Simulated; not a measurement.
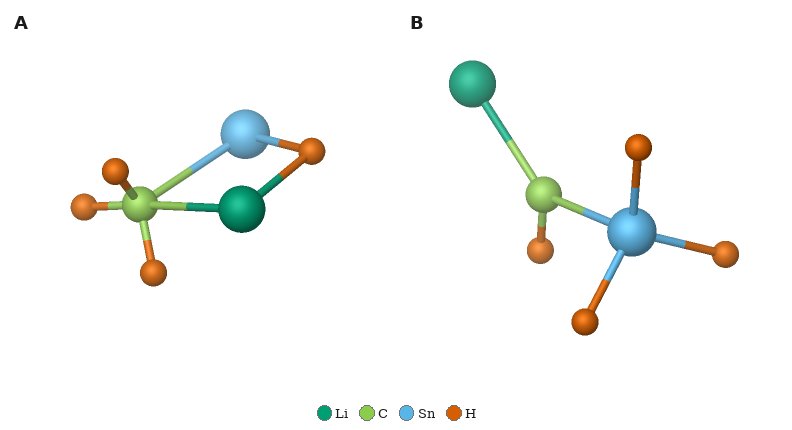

2 stationary structures of one formula. State: charge +1, singlet. Geometries: PBE0-D4/def2-TZVP. Electronic energies: RHF-CCSD(T) (frozen core)/def2-TZVPP, without zero-point energy. No frequency run is at hand to confirm each as a minimum. Each is one conformer, not always the lowest.

Rank them by energy, lowest first.

A is lowest (Cs); B lies 91.6 kcal/mol above it (Cs).

Give E(B) − E(A) in kcal/mol at these levels too: RHF-CCSD(T) (frozen core)/def2-TZVPP; PBE0-D4/def2-TZVPP; PBE-D4/def2-TZVPP; ωB97M-V/def2-TZVPP; r2SCAN-D4/def2-TZVPP; B3LYP-D4/def2-TZVPP; PBE0-D4/def2-TZVP.

| level | E(B) − E(A) (kcal/mol) |
| --- | --- |
| RHF-CCSD(T) (frozen core)/def2-TZVPP | +91.6 |
| PBE0-D4/def2-TZVPP | +98.8 |
| PBE-D4/def2-TZVPP | +100.7 |
| ωB97M-V/def2-TZVPP | +93.7 |
| r2SCAN-D4/def2-TZVPP | +97.8 |
| B3LYP-D4/def2-TZVPP | +97.5 |
| PBE0-D4/def2-TZVP | +97.9 |

Cost: 14 timed runs behind this (inputs of 7 atoms) needed 1.7 to 31 s of wall time each (median 3.3 s), on 2 threads of Arm Neoverse V1. The hosts were shared, so the times are rough. The program was a development build.
